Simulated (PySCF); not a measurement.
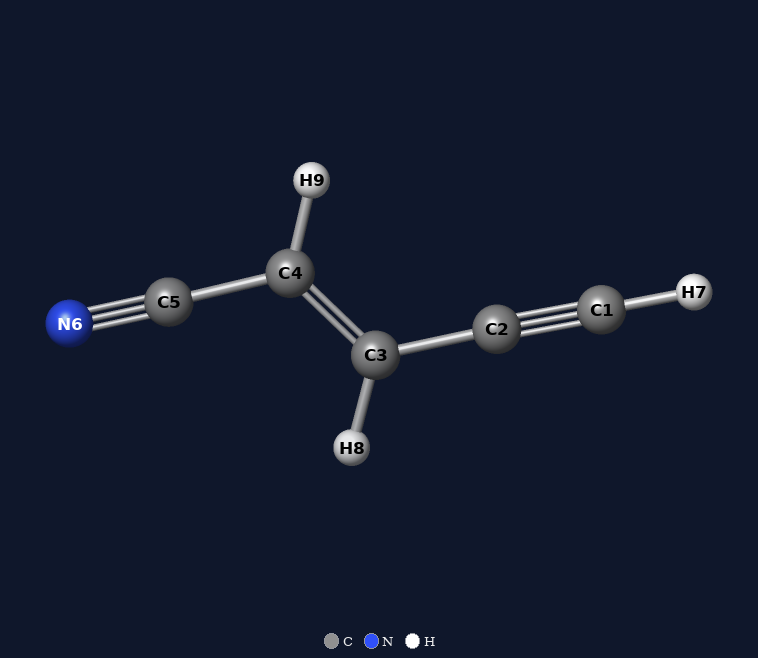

The computed structure is the end point of a PBE0-D3(BJ)/def2-SVP optimisation. No frequency run is at hand to confirm it as a minimum.

What are the angles C2–C1–H7, C1–C2–C3, C2–C3–C4, C2–C3–H8, C4–C3–H8, C3–C4–C5, C3–C4–H9, C5–C4–H9, C4–C5–N6?

```tsv
angle	degrees
C2–C1–H7	179.8
C1–C2–C3	178.5
C2–C3–C4	123.6
C2–C3–H8	117.0
C4–C3–H8	119.3
C3–C4–C5	122.4
C3–C4–H9	120.8
C5–C4–H9	116.8
C4–C5–N6	178.9
```

Cost: the PBE0-D3(BJ)/def2-SVP geometry optimisation behind this (9 atoms in its input) took 40 s (wall time) on one thread (processor not recorded).
